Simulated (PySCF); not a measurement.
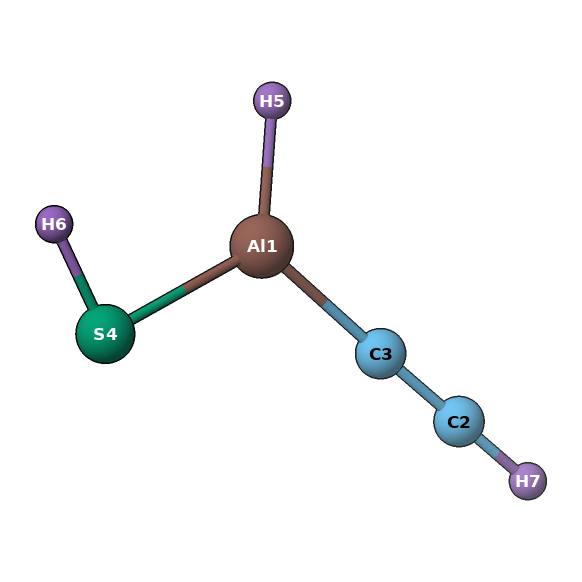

The computed structure is the end point of a PBE-D4/def2-SVP optimisation. No frequency run is at hand to confirm it as a minimum.

List the bonds and their lengths.

```json
{"bond": "Al1–C3", "length (Å)": "1.910"}
{"bond": "Al1–S4", "length (Å)": "2.196"}
{"bond": "Al1–H5", "length (Å)": "1.590"}
{"bond": "C2–C3", "length (Å)": "1.233"}
{"bond": "C2–H7", "length (Å)": "1.083"}
{"bond": "S4–H6", "length (Å)": "1.364"}
```

Run time: the calculation behind this (7 atoms in its input) needed 3.8 min (wall time) on 2 threads of Intel Xeon 6975P-C. The host was shared, so the time is rough.
